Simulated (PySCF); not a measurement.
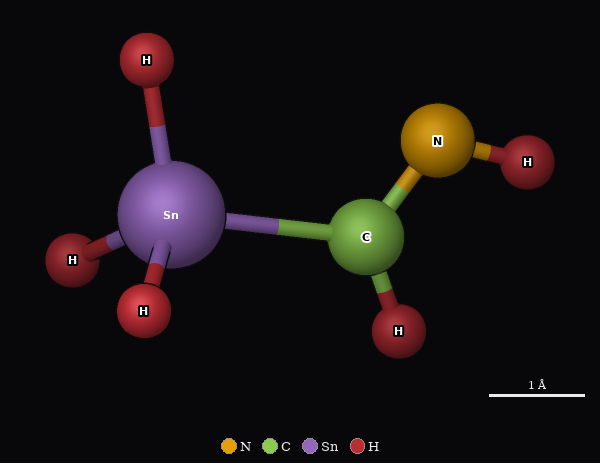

The structure as given in the input (ball-and-stick view, seen at a tilt). Sticks mark near contacts. Bond lengths as drawn: C–H 1.10 Å, C–N 1.26 Å, C–Sn 2.16 Å, H–N 1.02 Å and H–Sn 1.70 to 1.71 Å.

**Property calculation of CH5NSn**

The run: property calculation of CH5NSn, SMILES N=[CH][SnH3]. Method and program: r2SCAN/def2-TZVP, RKS, core potentials def2-svp (PySCF 2.14.0).

The geometry comes from this level: PBE0-D4/def2-TZVP.

Input (job.py)
```python
from pyscf import gto, dft

system = gto.M(
    atom='''
N     -2.426219     1.832467    -1.607590
C     -0.872676     0.016630    -1.573764
Sn     1.429011    -0.519486     1.749131
H     -3.409444     1.901820    -3.272628
H     -0.650822    -1.296163    -3.172094
H      0.660837     1.734580     3.904552
H      4.544413    -0.303301     0.926155
H      0.898565    -3.474073     2.940792
''',
    charge=0,
    basis='def2-tzvp',
    spin=0,
    max_memory=1860,
    verbose=3,
    unit='bohr',
    ecp={'Sn': 'def2-svp'},
)

mf = dft.RKS(system)
mf.xc = 'r2scan'
mf.grids.level = 4
mf.conv_tol = 1e-10
mf.kernel()
if not mf.converged:
    mf = mf.newton().run(mf.mo_coeff, mf.mo_occ)

energy = mf.e_tot
print('E(%s) = %.9f' % ('R2SCAN', energy))
mf.analyze()
quad = mf.quad_moment()
```

Launch command:
```bash
OMP_NUM_THREADS=1 python job.py
```

Log
```
converged SCF energy = -310.158784890421
E(R2SCAN) = -310.158784890
**** MO energy ****
MO #1   energy= -14.163812003233   occ= 2
MO #2   energy= -10.0870582985824  occ= 2
MO #3   energy= -5.03319708518754  occ= 2
MO #4   energy= -3.37204141851842  occ= 2
MO #5   energy= -3.37197007035243  occ= 2
MO #6   energy= -3.37184799219947  occ= 2
MO #7   energy= -0.963201704251572 occ= 2
MO #8   energy= -0.962537938381702 occ= 2
MO #9   energy= -0.962498288707681 occ= 2
MO #10  energy= -0.957781233267506 occ= 2
MO #11  energy= -0.957656633141279 occ= 2
MO #12  energy= -0.875227384740926 occ= 2
MO #13  energy= -0.575348017367308 occ= 2
MO #14  energy= -0.479195521754691 occ= 2
MO #15  energy= -0.471406437171963 occ= 2
MO #16  energy= -0.328025275033653 occ= 2
MO #17  energy= -0.327648254889285 occ= 2
MO #18  energy= -0.301516028607612 occ= 2
MO #19  energy= -0.294264581195477 occ= 2
MO #20  energy= -0.222808275109168 occ= 2
MO #21  energy= -0.0626071523791776 occ= 0
MO #22  energy= 8.66585107582594e-05 occ= 0
MO #23  energy= 0.00985588922482154 occ= 0
MO #24  energy= 0.0229095811048451 occ= 0
MO #25  energy= 0.0406583541340242 occ= 0
MO #26  energy= 0.0540634375175481 occ= 0
MO #27  energy= 0.105280021357254  occ= 0
MO #28  energy= 0.112334170496552  occ= 0
MO #29  energy= 0.135658346058838  occ= 0
MO #30  energy= 0.150464199713802  occ= 0
MO #31  energy= 0.176673296566644  occ= 0
MO #32  energy= 0.188504445394482  occ= 0
MO #33  energy= 0.191949423646277  occ= 0
MO #34  energy= 0.253630048501799  occ= 0
MO #35  energy= 0.263627208657008  occ= 0
MO #36  energy= 0.319116074314088  occ= 0
MO #37  energy= 0.322193599126782  occ= 0
MO #38  energy= 0.336349568214965  occ= 0
MO #39  energy= 0.338412484770442  occ= 0
MO #40  energy= 0.38047059190987   occ= 0
MO #41  energy= 0.391798165864975  occ= 0
MO #42  energy= 0.409434930401989  occ= 0
MO #43  energy= 0.420919933904708  occ= 0
MO #44  energy= 0.453208232309359  occ= 0
MO #45  energy= 0.470225591662823  occ= 0
MO #46  energy= 0.47588540226322   occ= 0
MO #47  energy= 0.497767270486916  occ= 0
MO #48  energy= 0.513231075284324  occ= 0
MO #49  energy= 0.582930931696147  occ= 0
MO #50  energy= 0.599407120887188  occ= 0
MO #51  energy= 0.64718346754751   occ= 0
MO #52  energy= 0.648980237524275  occ= 0
MO #53  energy= 0.694124179522218  occ= 0
MO #54  energy= 0.706859738411125  occ= 0
MO #55  energy= 0.739196875084136  occ= 0
MO #56  energy= 0.797450495721545  occ= 0
MO #57  energy= 0.848349139355877  occ= 0
MO #58  energy= 0.868669353375016  occ= 0
MO #59  energy= 0.872344352794721  occ= 0
MO #60  energy= 0.934507100358092  occ= 0
MO #61  energy= 0.95861325490332   occ= 0
MO #62  energy= 0.995885958377224  occ= 0
MO #63  energy= 1.03818215102316   occ= 0
MO #64  energy= 1.06622482618722   occ= 0
MO #65  energy= 1.08883573227358   occ= 0
MO #66  energy= 1.11542088701379   occ= 0
MO #67  energy= 1.13656660399092   occ= 0
MO #68  energy= 1.17682494904493   occ= 0
MO #69  energy= 1.22010536242385   occ= 0
MO #70  energy= 1.22109734251244   occ= 0
MO #71  energy= 1.22453031856378   occ= 0
MO #72  energy= 1.31603986052563   occ= 0
MO #73  energy= 1.45029657927356   occ= 0
MO #74  energy= 1.50519900531579   occ= 0
MO #75  energy= 1.53753095163441   occ= 0
MO #76  energy= 1.54612639537446   occ= 0
MO #77  energy= 1.59559957141904   occ= 0
MO #78  energy= 1.67078433324278   occ= 0
MO #79  energy= 1.67355896305668   occ= 0
MO #80  energy= 1.69260849254064   occ= 0
MO #81  energy= 1.73567683861684   occ= 0
MO #82  energy= 1.74835648163648   occ= 0
MO #83  energy= 1.77008224660051   occ= 0
MO #84  energy= 1.7950959040468    occ= 0
MO #85  energy= 1.82646819284393   occ= 0
MO #86  energy= 1.91797592371645   occ= 0
MO #87  energy= 2.03462029569503   occ= 0
MO #88  energy= 2.05394892589211   occ= 0
MO #89  energy= 2.0632613444077    occ= 0
MO #90  energy= 2.13480204786543   occ= 0
MO #91  energy= 2.20386316893033   occ= 0
MO #92  energy= 2.22756503038732   occ= 0
MO #93  energy= 2.2523505741131    occ= 0
MO #94  energy= 2.27543998147703   occ= 0
MO #95  energy= 2.276573816888     occ= 0
MO #96  energy= 2.33752724822937   occ= 0
MO #97  energy= 2.41479587878929   occ= 0
MO #98  energy= 2.42101048074723   occ= 0
MO #99  energy= 2.43895350391336   occ= 0
MO #100 energy= 2.48067374889533   occ= 0
MO #101 energy= 2.48277054575674   occ= 0
MO #102 energy= 2.52335978650692   occ= 0
MO #103 energy= 2.55771581970452   occ= 0
MO #104 energy= 2.68671081524401   occ= 0
MO #105 energy= 2.77863507838632   occ= 0
MO #106 energy= 2.79121649920233   occ= 0
MO #107 energy= 2.80992736594146   occ= 0
MO #108 energy= 2.87978376749738   occ= 0
MO #109 energy= 2.94185348712156   occ= 0
MO #110 energy= 2.95795287261656   occ= 0
MO #111 energy= 2.96571069847091   occ= 0
MO #112 energy= 3.05803316325182   occ= 0
MO #113 energy= 3.16677913706792   occ= 0
MO #114 energy= 3.17671104140985   occ= 0
MO #115 energy= 3.23353227601975   occ= 0
MO #116 energy= 3.39232398837387   occ= 0
MO #117 energy= 3.4019497075043    occ= 0
MO #118 energy= 3.45358434817034   occ= 0
MO #119 energy= 3.60570681767639   occ= 0
MO #120 energy= 3.64203165553217   occ= 0
MO #121 energy= 3.72612564762564   occ= 0
MO #122 energy= 3.83892865083324   occ= 0
MO #123 energy= 4.19605021980357   occ= 0
MO #124 energy= 4.20722363302466   occ= 0
MO #125 energy= 4.54148007484063   occ= 0
MO #126 energy= 4.57483542181335   occ= 0
MO #127 energy= 4.67356005330248   occ= 0
MO #128 energy= 4.85866133125373   occ= 0
MO #129 energy= 4.86374708320803   occ= 0
MO #130 energy= 5.12165617372818   occ= 0
MO #131 energy= 5.23043142295497   occ= 0
MO #132 energy= 5.34075321133935   occ= 0
MO #133 energy= 5.3954298880121    occ= 0
MO #134 energy= 5.53374278894687   occ= 0
MO #135 energy= 5.87705857703696   occ= 0
MO #136 energy= 22.4109592265978   occ= 0
MO #137 energy= 31.8663750757721   occ= 0
MO #138 energy= 36.6025227170533   occ= 0
MO #139 energy= 36.9666823506186   occ= 0
MO #140 energy= 36.9962797336591   occ= 0
MO #141 energy= 37.1555136427096   occ= 0
MO #142 energy= 113.681465214014   occ= 0

WARN: Weak orthogonality for localized orbitals 4.386925854696829e-09

 ** Mulliken atomic charges  **
charge of    0N =     -0.38172
charge of    1C =     -0.73046
charge of    2Sn =      2.59069
charge of    3H =      0.21504
charge of    4H =      0.09160
charge of    5H =     -0.58882
charge of    6H =     -0.59869
charge of    7H =     -0.59763
Dipole moment(X, Y, Z, Debye):  0.19064, -1.11656, -1.35580
Traceless quadrupole moment (Debye*A):
```

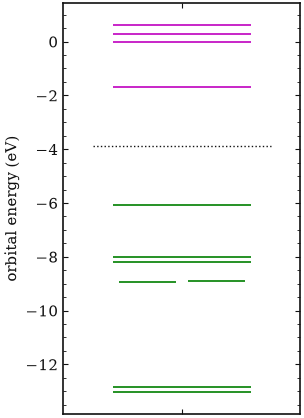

Orbital energies near the frontier; the dotted line parts filled from empty levels, and levels within 0.02 eV of each other stand side by side. Highest filled −6.06 eV, lowest empty −1.70 eV, 4.36 eV apart.

Summary

| quantity | value |
| --- | --- |
| outcome | converged |
| total energy | −310.158785 hartree |
| basis functions | 142 |
| HOMO | −6.06 eV |
| LUMO | −1.70 eV |
| dipole moment | 1.77 D |
| hardware | 1 thread of Arm Neoverse V2, 24 GiB of memory available, shared host |
| wall time | 54 s |
| peak memory | 0.95 GiB |
